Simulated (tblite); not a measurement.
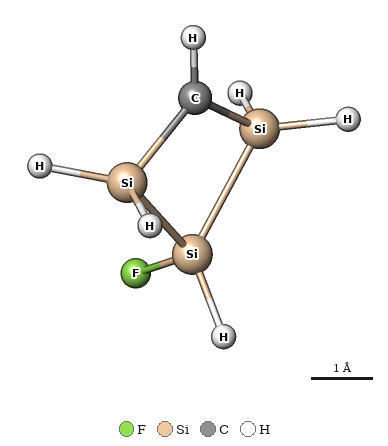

*The input geometry (ball-and-stick view, seen at a tilt).*

Bond lengths as drawn: C–H 1.08 Å, C–Si 1.86 Å, F–Si 1.63 Å, H–Si 1.46 to 1.48 Å and Si–Si 2.36 to 2.37 Å.

# Run report: CH$_{6}$FSi$_{3}$, geometry relaxation

CH$_{6}$FSi$_{3}$, multiplicity 2, SMILES F[SiH]1[SiH2][CH][SiH2]1, computed with GFN1-xTB, R-SCC (tblite 0.8.0).

The geometry comes from this level: GFN2-xTB.

**The program's output**
```
step      energy/Eh       max grad     grad norm
   0    -16.028725425    2.207e-02    3.402e-02
   1    -16.029670245    1.455e-02    2.251e-02
   2    -16.030572066    7.737e-03    1.783e-02
   3    -16.030906834    7.682e-03    1.753e-02
   4    -16.031484231    6.056e-03    1.421e-02
   5    -16.032194837    5.276e-03    1.006e-02
   6    -16.032339150    5.207e-03    9.413e-03
   7    -16.032517204    4.407e-03    8.401e-03
   8    -16.032663612    4.272e-03    7.641e-03
   9    -16.032776931    3.583e-03    7.107e-03
  10    -16.032863156    2.525e-03    6.636e-03
  11    -16.032941490    2.580e-03    6.225e-03
  12    -16.033018596    2.096e-03    6.069e-03
  13    -16.033089706    2.583e-03    6.128e-03
  14    -16.033154686    2.055e-03    5.753e-03
  15    -16.033207209    1.822e-03    4.538e-03
  16    -16.033238859    1.081e-03    3.259e-03
  17    -16.033255968    1.061e-03    2.846e-03
  18    -16.033270634    9.760e-04    2.976e-03
  19    -16.033290102    1.362e-03    3.194e-03
  20    -16.033310497    1.091e-03    2.952e-03
  21    -16.033325182    9.210e-04    2.459e-03
  22    -16.033335496    1.055e-03    2.442e-03
  23    -16.033348619    1.228e-03    2.919e-03
  24    -16.033369540    1.820e-03    3.577e-03
  25    -16.033400533    2.106e-03    3.824e-03
  26    -16.033426234    1.623e-03    2.905e-03
  27    -16.033438058    7.856e-04    1.854e-03
  28    -16.033443527    6.907e-04    1.707e-03
  29    -16.033449601    8.955e-04    2.002e-03
  30    -16.033459615    1.054e-03    2.478e-03
  31    -16.033475770    1.084e-03    2.978e-03
  32    -16.033498943    1.626e-03    3.394e-03
  33    -16.033517820    1.859e-03    3.323e-03
  34    -16.033536931    1.560e-03    2.961e-03
  35    -16.033552555    8.508e-04    2.534e-03
  36    -16.033564216    8.215e-04    2.151e-03
  37    -16.033572336    8.346e-04    1.895e-03
  38    -16.033578924    7.233e-04    1.781e-03
  39    -16.033585184    7.949e-04    1.735e-03
  40    -16.033591427    9.186e-04    1.657e-03
  41    -16.033597023    7.689e-04    1.568e-03
  42    -16.033601931    8.846e-04    1.562e-03
  43    -16.033606832    8.537e-04    1.627e-03
  44    -16.033612443    6.736e-04    1.654e-03
  45    -16.033618353    6.253e-04    1.486e-03
  46    -16.033622684    4.018e-04    1.154e-03
  47    -16.033625013    4.489e-04    9.705e-04
  48    -16.033626702    5.647e-04    9.802e-04
  49    -16.033629094    5.923e-04    1.132e-03
  50    -16.033632858    6.884e-04    1.370e-03
  51    -16.033638387    9.765e-04    1.548e-03
  52    -16.033643290    9.016e-04    1.377e-03
  53    -16.033646415    5.033e-04    1.033e-03
  54    -16.033648135    3.716e-04    9.191e-04
  55    -16.033649983    3.915e-04    1.048e-03
  56    -16.033652968    7.109e-04    1.378e-03
  57    -16.033657821    1.099e-03    1.781e-03
  58    -16.033665281    1.347e-03    2.078e-03
  59    -16.033673477    1.171e-03    1.915e-03
  60    -16.033678886    6.221e-04    1.416e-03
  61    -16.033682445    4.469e-04    1.207e-03
  62    -16.033685253    6.483e-04    1.377e-03
  63    -16.033689820    8.197e-04    1.749e-03
  64    -16.033697412    9.352e-04    2.181e-03
  65    -16.033709629    9.709e-04    2.521e-03
  66    -16.033726126    9.731e-04    2.491e-03
  67    -16.033735611    6.645e-04    1.928e-03
  68    -16.033743238    5.844e-04    1.509e-03
  69    -16.033747351    5.381e-04    1.520e-03
  70    -16.033752728    6.798e-04    1.620e-03
  71    -16.033760671    7.677e-04    1.739e-03
  72    -16.033769078    5.893e-04    1.342e-03
  73    -16.033773811    4.423e-04    1.218e-03
  74    -16.033775848    3.631e-04    7.564e-04
  75    -16.033776855    2.842e-04    6.710e-04
  76    -16.033777806    1.964e-04    6.039e-04
  77    -16.033779029    2.539e-04    5.961e-04
  78    -16.033780457    3.117e-04    6.069e-04
  79    -16.033781690    2.555e-04    5.377e-04
  80    -16.033782411    1.744e-04    4.193e-04
  81    -16.033782762    1.418e-04    3.588e-04
  82    -16.033783003    1.169e-04    3.558e-04
  83    -16.033783345    1.976e-04    4.003e-04
  84    -16.033783897    2.857e-04    4.936e-04
  85    -16.033784766    3.485e-04    6.029e-04
  86    -16.033785858    3.222e-04    6.249e-04
  87    -16.033786488    1.899e-04    4.495e-04
  88    -16.033786775    1.130e-04    2.435e-04
  89    -16.033786862    1.166e-04    1.967e-04
  90    -16.033786946    1.168e-04    2.243e-04
  91    -16.033787082    1.138e-04    3.011e-04
  92    -16.033787312    1.399e-04    3.957e-04
  93    -16.033787693    1.888e-04    4.814e-04
  94    -16.033788264    2.088e-04    5.071e-04
  95    -16.033788741    1.606e-04    3.752e-04
  96    -16.033788957    9.397e-05    1.931e-04
converged: True - Optimization terminated successfully.
final geometry (angstrom)
F     -0.788616     2.354914     1.441106
Si     0.149299     1.443720     0.515591
Si     0.405615    -0.867784     1.169616
C     -0.006523    -1.387112    -0.538146
Si    -0.529983     0.147265    -1.402260
H      1.258096     2.378867     0.280417
H      1.581894    -1.450229     1.817315
H     -0.658321    -1.037216     2.169245
H      0.026303    -2.395436    -0.948587
H      0.397494     0.617153    -2.442142
H     -1.835248     0.195856    -2.062134
E(total): -16.03378896 Eh
  MO   occupation   energy/eV
  11     2.0000     -12.5550
  12     2.0000     -11.4894
  13     2.0000     -11.4735
  14     1.9998     -10.3542
  15     1.0002      -9.9126
  16     0.0000      -6.8850
  17     0.0000      -6.0421
  18     0.0000      -5.5043
  19     0.0000      -5.1208
|mu|: 1.6701 D, components 0.6930 1.4979 0.2553
Charges: F1=-0.2261 Si2=+0.3837 Si3=+0.2089 C4=-0.3076 Si5=+0.2111 H6=-0.0600 H7=-0.0733 H8=-0.0593 H9=+0.0591 H10=-0.0655 H11=-0.0709
```

**Trajectory as extended XYZ (Å, eV, eV/Å), 10 of the 97 frames kept, from step=0 to step=96**
```
11
Properties=species:S:1:pos:R:3:forces:R:3 step=0 energy=-436.16384
F    -0.9743    2.1415    1.2737    0.3929  -0.2024  -0.1745
Si    0.2156    1.3593    0.4771   -0.5666   1.1349   0.6312
Si    0.4580   -0.8611    1.2348    0.0318  -0.2626  -0.3890
C    -0.1134   -1.3213   -0.4793   -0.0469   0.2132   0.0970
Si   -0.4702    0.2062   -1.4784    0.0915  -0.4966   0.0644
H     1.1692    2.4678    0.4172    0.1235   0.0429  -0.0476
H     1.7356   -1.4245    1.7049   -0.1843  -0.0127  -0.0024
H    -0.4882   -1.0902    2.3426    0.1148   0.0151  -0.1430
H    -0.3032   -2.3324   -0.8132   -0.0315  -0.3576  -0.1335
H     0.5339    0.5499   -2.5039   -0.1085  -0.0672   0.0415
H    -1.7630    0.3048   -2.1754    0.1835  -0.0070   0.0558
11
Properties=species:S:1:pos:R:3:forces:R:3 step=11 energy=-436.27856
F    -0.9738    2.2083    1.3275   -0.0136   0.0878   0.0809
Si    0.1699    1.4484    0.5097    0.0684  -0.0377  -0.0383
Si    0.4593   -0.8558    1.1669   -0.0220  -0.0938  -0.0753
C    -0.1358   -1.3867   -0.4959    0.0096   0.0223   0.0006
Si   -0.4506    0.1620   -1.4375   -0.0201  -0.1327  -0.0303
H     1.1878    2.5065    0.4192   -0.0490  -0.0160   0.0022
H     1.7041   -1.4289    1.6915    0.0027   0.0149  -0.0376
H    -0.4673   -1.0694    2.2886   -0.0300   0.0530  -0.0576
H    -0.2981   -2.4121   -0.8415    0.0556   0.1318   0.0379
H     0.5270    0.5282   -2.4782    0.0183  -0.0307   0.1046
H    -1.7223    0.2996   -2.1503   -0.0198   0.0009   0.0128
11
Properties=species:S:1:pos:R:3:forces:R:3 step=21 energy=-436.28900
F    -0.9448    2.2424    1.3630   -0.0054  -0.0081   0.0341
Si    0.1573    1.4504    0.5118    0.0155  -0.0211  -0.0343
Si    0.4580   -0.8648    1.1499   -0.0146   0.0139  -0.0235
C    -0.1344   -1.4018   -0.5029   -0.0060   0.0112  -0.0079
Si   -0.4683    0.1418   -1.4337   -0.0062   0.0082   0.0311
H     1.1729    2.5077    0.4118    0.0034  -0.0269  -0.0380
H     1.7088   -1.4250    1.6712   -0.0349   0.0067   0.0141
H    -0.4913   -1.0374    2.2576    0.0134  -0.0053  -0.0063
H    -0.2711   -2.4258   -0.8517    0.0281   0.0310   0.0038
H     0.5514    0.5145   -2.4288   -0.0407   0.0015   0.0303
H    -1.7386    0.2980   -2.1481    0.0474  -0.0112  -0.0034
11
Properties=species:S:1:pos:R:3:forces:R:3 step=32 energy=-436.29373
F    -0.9050    2.2452    1.4166   -0.0275   0.0401   0.0392
Si    0.1447    1.4483    0.5096    0.0287  -0.0084  -0.0188
Si    0.4512   -0.8578    1.1494   -0.0134   0.0042  -0.0406
C    -0.1322   -1.4035   -0.5015   -0.0027   0.0198  -0.0836
Si   -0.4918    0.1448   -1.4199   -0.0092  -0.0162  -0.0234
H     1.1730    2.4832    0.3498    0.0085   0.0083  -0.0166
H     1.6859   -1.4248    1.6856    0.0449  -0.0299   0.0331
H    -0.5083   -1.0247    2.2432   -0.0456  -0.0126   0.0519
H    -0.2235   -2.4246   -0.8715    0.0037   0.0154   0.0228
H     0.5483    0.5322   -2.3884   -0.0347   0.0067   0.0087
H    -1.7424    0.2817   -2.1729    0.0472  -0.0274   0.0273
11
Properties=species:S:1:pos:R:3:forces:R:3 step=43 energy=-436.29667
F    -0.8634    2.2686    1.4601    0.0148  -0.0049  -0.0275
Si    0.1377    1.4480    0.5148    0.0027  -0.0073   0.0298
Si    0.4393   -0.8647    1.1529    0.0128   0.0439   0.0122
C    -0.1124   -1.4000   -0.5122   -0.0118   0.0088  -0.0050
Si   -0.5003    0.1469   -1.4176   -0.0046  -0.0143  -0.0215
H     1.1684    2.4711    0.2946    0.0052  -0.0001   0.0050
H     1.6665   -1.4371    1.7101    0.0009  -0.0045  -0.0007
H    -0.5321   -1.0284    2.2422   -0.0196  -0.0078  -0.0104
H    -0.1934   -2.4215   -0.8803    0.0088  -0.0117  -0.0142
H     0.5318    0.5708   -2.3792   -0.0108   0.0069   0.0100
H    -1.7422    0.2463   -2.1854    0.0015  -0.0090   0.0222
11
Properties=species:S:1:pos:R:3:forces:R:3 step=53 energy=-436.29775
F    -0.8466    2.2850    1.4594    0.0017   0.0060  -0.0060
Si    0.1426    1.4490    0.5166   -0.0041  -0.0106   0.0162
Si    0.4381   -0.8611    1.1567    0.0025   0.0012  -0.0028
C    -0.0995   -1.3987   -0.5134    0.0154   0.0040  -0.0139
Si   -0.5045    0.1465   -1.4123   -0.0259  -0.0008  -0.0002
H     1.1788    2.4631    0.2793    0.0052  -0.0081   0.0075
H     1.6569   -1.4440    1.7225   -0.0119   0.0076   0.0105
H    -0.5581   -1.0375    2.2217    0.0069   0.0068   0.0064
H    -0.1712   -2.4191   -0.8867    0.0091  -0.0090  -0.0053
H     0.5158    0.5956   -2.3727    0.0023  -0.0075  -0.0160
H    -1.7524    0.2212   -2.1711   -0.0011   0.0104   0.0035
11
Properties=species:S:1:pos:R:3:forces:R:3 step=64 energy=-436.29913
F    -0.8359    2.3123    1.4456    0.0354  -0.0190  -0.0174
Si    0.1463    1.4463    0.5205   -0.0409   0.0002   0.0133
Si    0.4339   -0.8631    1.1585    0.0091  -0.0052   0.0040
C    -0.0680   -1.3960   -0.5244   -0.0047  -0.0035   0.0128
Si   -0.5155    0.1474   -1.4078   -0.0446  -0.0076   0.0167
H     1.2068    2.4335    0.2807    0.0035   0.0086   0.0046
H     1.6383   -1.4437    1.7583   -0.0127   0.0100  -0.0190
H    -0.5831   -1.0421    2.2018   -0.0171   0.0032   0.0174
H    -0.1229   -2.4155   -0.9037    0.0197  -0.0005  -0.0079
H     0.4791    0.6092   -2.3846    0.0305   0.0075  -0.0481
H    -1.7791    0.2118   -2.1450    0.0219   0.0063   0.0236
11
Properties=species:S:1:pos:R:3:forces:R:3 step=75 energy=-436.30129
F    -0.7965    2.3588    1.4345    0.0092  -0.0081   0.0020
Si    0.1451    1.4408    0.5192   -0.0080   0.0078  -0.0069
Si    0.4054   -0.8710    1.1691    0.0059   0.0093  -0.0008
C    -0.0204   -1.3906   -0.5357    0.0146   0.0046   0.0020
Si   -0.5287    0.1465   -1.4025   -0.0044  -0.0044  -0.0001
H     1.2546    2.3737    0.2796    0.0011   0.0094   0.0037
H     1.5963   -1.4374    1.8054   -0.0111  -0.0066  -0.0007
H    -0.6457   -1.0457    2.1803   -0.0018  -0.0064   0.0025
H     0.0054   -2.4005   -0.9430   -0.0034   0.0014  -0.0004
H     0.4098    0.6260   -2.4286    0.0045  -0.0079  -0.0020
H    -1.8252    0.1994   -2.0782   -0.0066   0.0010   0.0007
11
Properties=species:S:1:pos:R:3:forces:R:3 step=85 energy=-436.30151
F    -0.7888    2.3621    1.4372    0.0016  -0.0022   0.0005
Si    0.1461    1.4433    0.5161   -0.0068  -0.0091   0.0040
Si    0.4027   -0.8683    1.1706    0.0179  -0.0023  -0.0023
C    -0.0098   -1.3876   -0.5372   -0.0041   0.0036  -0.0002
Si   -0.5318    0.1461   -1.4024    0.0062   0.0056   0.0038
H     1.2597    2.3716    0.2797    0.0031   0.0087  -0.0013
H     1.5869   -1.4424    1.8128   -0.0085   0.0006  -0.0007
H    -0.6549   -1.0477    2.1740   -0.0066   0.0034   0.0038
H     0.0226   -2.3963   -0.9466    0.0017  -0.0059  -0.0008
H     0.4003    0.6225   -2.4352    0.0025  -0.0012  -0.0058
H    -1.8330    0.1967   -2.0689   -0.0071  -0.0013  -0.0010
11
Properties=species:S:1:pos:R:3:forces:R:3 step=96 energy=-436.30162
F    -0.7886    2.3549    1.4411    0.0027  -0.0017  -0.0019
Si    0.1493    1.4437    0.5156    0.0010   0.0017   0.0000
Si    0.4056   -0.8678    1.1696   -0.0017  -0.0007   0.0032
C    -0.0065   -1.3871   -0.5382   -0.0007   0.0004  -0.0001
Si   -0.5300    0.1473   -1.4023   -0.0034  -0.0008  -0.0005
H     1.2581    2.3789    0.2804   -0.0011   0.0017   0.0015
H     1.5819   -1.4502    1.8173   -0.0007  -0.0002  -0.0001
H    -0.6583   -1.0372    2.1692    0.0019   0.0002  -0.0013
H     0.0263   -2.3954   -0.9486    0.0019  -0.0048   0.0015
H     0.3975    0.6171   -2.4421    0.0004   0.0028  -0.0008
H    -1.8353    0.1959   -2.0621   -0.0003   0.0015  -0.0014
```

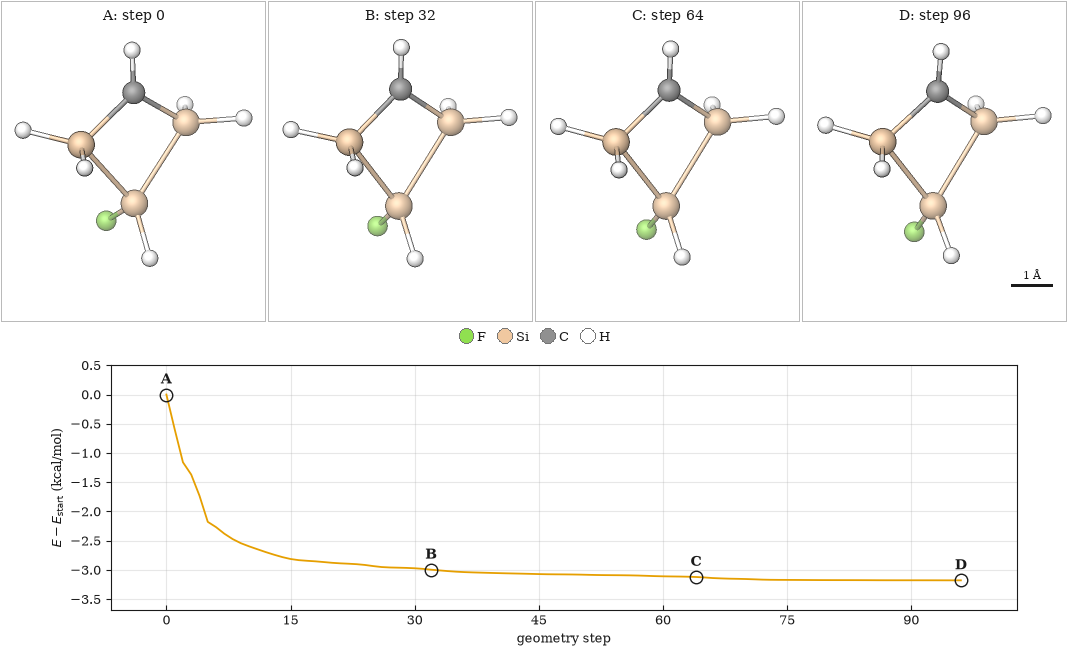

*Frames of the relaxation (ball-and-stick view, seen at a tilt) above the curves, on which the letters mark them (steps are counted from 0).*

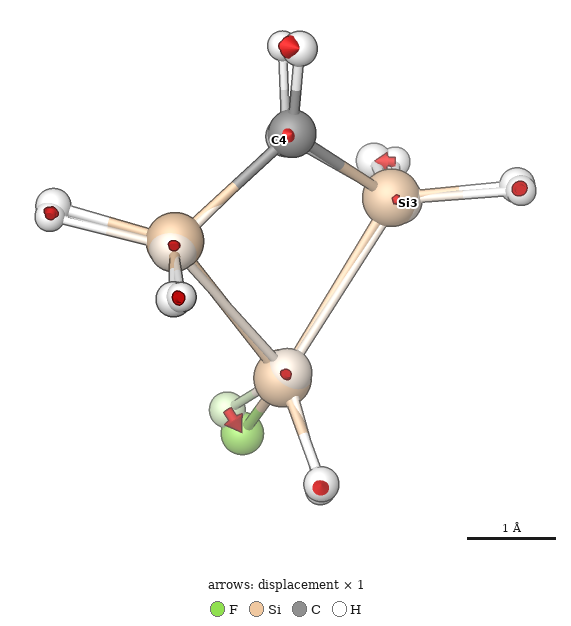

*Start (faint) and end (solid) with the displacements as red arrows, at true length (ball-and-stick view, seen at a tilt). The two geometries are laid on each other by the best rigid fit.*

Over 96 geometry steps the energy falls by 3.18 kcal/mol. Largest force component: 1.1 eV/Å at the start, 0.0048 eV/Å at the end. The atom that moves furthest after the best rigid fit is H9 (0.36 Å). By element the largest moves are H 0.36 Å, F 0.33 Å, C 0.14 Å, Si 0.12 Å. Distances before and after: Si2–Si3 2.359 → 2.416 Å, Si2–Si5 2.372 → 2.413 Å, Si3–C4 1.864 → 1.832 Å, F1–Si2 1.632 → 1.602 Å. Among the angles that change: F1–Si2–Si5 115.1° → 126.9°, Si3–Si2–H6 131.2° → 124.9°, Si5–Si2–H6 121.5° → 115.3°. (Atoms are counted from 1 in the order of the input.)

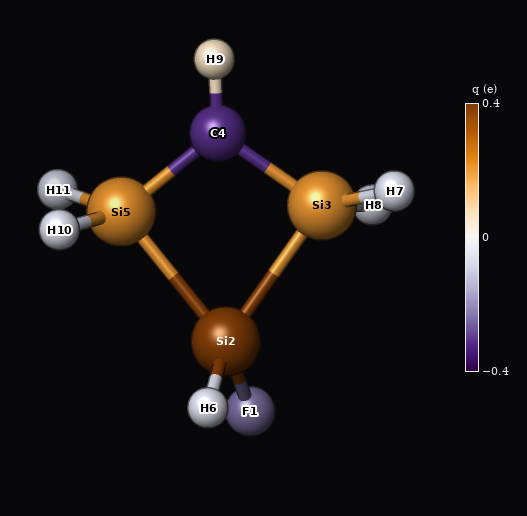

*Mulliken charges, as the colour of each atom (ball-and-stick view, seen on its broad side; atoms are numbered from 1 in the order of the input).*

By element: F −0.23, Si +0.21 to +0.38, C −0.31 and H −0.07 to +0.06 e.

The run was set up as follows.

**Input file (run.py)**
```python
"""GFN1-xTB geometry optimisation"""
import json
import numpy as np
from tblite.interface import Calculator
from scipy.optimize import minimize

symbols = ["F", "Si", "Si", "C", "Si", "H", "H", "H", "H", "H", "H"]
numbers = np.array([9, 14, 14, 6, 14, 1, 1, 1, 1, 1, 1])
positions = np.array([  # bohr
    [-1.841179, 4.046867, 2.406869],
    [0.407406, 2.568780, 0.901664],
    [0.865476, -1.627281, 2.333358],
    [-0.214257, -2.496857, -0.905708],
    [-0.888625, 0.389605, -2.793790],
    [2.209411, 4.663409, 0.788299],
    [3.279903, -2.691896, 3.221870],
    [-0.922545, -2.060104, 4.426872],
    [-0.573022, -4.407635, -1.536763],
    [1.008963, 1.039104, -4.731704],
    [-3.331512, 0.576007, -4.110929],
])

calculator = Calculator("GFN1-xTB", numbers, positions, charge=0, uhf=1)
calculator.set("verbosity", 0)
calculator.set("accuracy", 0.1)
last, frames, energies, grads = [None], [], [], []

def fun(x):
    calculator.update(x.reshape(-1, 3))
    last[0] = calculator.singlepoint(last[0])
    return float(last[0].get('energy')), last[0].get('gradient').ravel()

def show(x):
    e, g = fun(x)
    frames.append(x.reshape(-1, 3).tolist())
    energies.append(e)
    grads.append(g.reshape(-1, 3).tolist())
    print(f"{len(energies) - 1:4d} {e:16.9f} {np.abs(g).max():12.3e} {np.linalg.norm(g):12.3e}")

print("step      energy/Eh       max grad     grad norm")
show(positions.ravel())
opt = minimize(fun, positions.ravel(), jac=True, method="BFGS", callback=show, options={"gtol": 0.0001, "maxiter": 500})
print("converged:", opt.success, "-", opt.message)
fun(opt.x)
result = last[0]
final = opt.x.reshape(-1, 3)
print("final geometry (angstrom)")
for s, p in zip(symbols, final * 0.529177210903):
    print(f"{s:<2} {p[0]:12.6f} {p[1]:12.6f} {p[2]:12.6f}")
print(f"E(total): {result.get('energy'):.8f} Eh")
eps = np.atleast_2d(result.get("orbital-energies")) * 27.211386
occ = np.atleast_2d(result.get("orbital-occupations"))
filled = occ.sum(axis=0) if eps.shape[0] == 1 else occ[0]
homo = np.nonzero(filled > 0.5)[0].max()
print("  MO   occupation   energy/eV")
for i in range(max(0, homo - 4), min(eps.shape[1], homo + 5)):
    print(f"{i + 1:4d} {filled[i]:10.4f} {eps[0, i]:12.4f}")
mu = result.get("dipole") * 2.541746
print(f"|mu|: {np.linalg.norm(mu):.4f} D, components " + " ".join(f"{c:.4f}" for c in mu))
q = result.get("charges")
print("Charges:", " ".join(f"{s}{i + 1}={c:+.4f}" for i, (s, c) in enumerate(zip(symbols, q))))
out = {k: np.asarray(result.get(k)).tolist() for k in ("energy", "gradient", "charges", "dipole", "orbital-energies", "orbital-occupations")}
out.update(symbols=symbols, positions=(positions * 0.529177210903).tolist(), final=final.tolist(), frames=frames, step_energies=energies, grads=grads, success=bool(opt.success))
json.dump(out, open("results.json", "w"))
```

Launch command:
```bash
python run.py
```

**Key numbers**

```json
{"quantity": "outcome", "value": "converged"}
{"quantity": "total energy", "value": "−16.033789 hartree"}
{"quantity": "basis functions", "value": "47"}
{"quantity": "largest force", "value": "0.005 eV/Å"}
{"quantity": "dipole moment", "value": "1.67 D"}
{"quantity": "hardware", "value": "1 thread of Arm Neoverse V2, 24 GiB of memory available, shared host"}
{"quantity": "wall time", "value": "1.2 s"}
{"quantity": "peak memory", "value": "0.087 GiB"}
```
